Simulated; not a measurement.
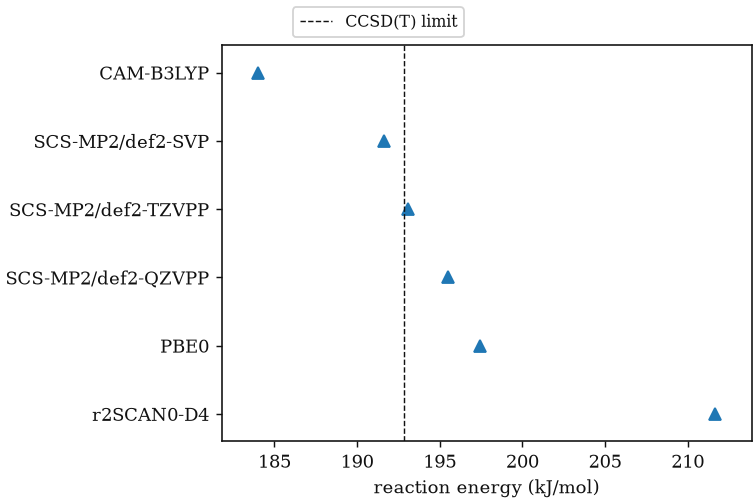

Electronic reaction energy of CH₅BClNSi (Cl[SiH2]B1CN1) → CH₄BN (B1CN1) + SiHCl ([SiH]Cl) [singlet] (SMILES in brackets) at several levels (functionals in def2-TZVPP unless a basis is named), isolated molecules at PBE0-D4 triple-zeta geometries, minima by their frequencies, no zero-point or thermal terms. The line is frozen-core CCSD(T) at the basis limit (MP2 extrapolated from triple and quadruple zeta, plus CCSD(T) less MP2 in a smaller set). No dispersion term is added to CAM-B3LYP and PBE0. The distance of SCS-MP2/def2-SVP, SCS-MP2/def2-TZVPP and SCS-MP2/def2-QZVPP to the limit includes basis error.

Q: What do zero-point energy and temperature add?

A: Zero-point change −9.3 kJ/mol; at 298.15 K and 1 bar the CCSD(T) limit plus thermal terms gives an enthalpy of reaction of 185.6 and a free energy of 141.0 kJ/mol (harmonic PBE0-D4 modes, ideal gas).

Q: Give the values.

A:
```
             level  kJ/mol  less CCSD(T) limit
         CAM-B3LYP   184.0                −8.8
  SCS-MP2/def2-SVP   191.6                −1.2
SCS-MP2/def2-TZVPP   193.1                 0.2
SCS-MP2/def2-QZVPP   195.5                 2.7
              PBE0   197.4                 4.6
        r2SCAN0-D4   211.6                18.8
     CCSD(T) limit   192.8                 0.0
```

Known limits of this run: one conformer of each flexible molecule.
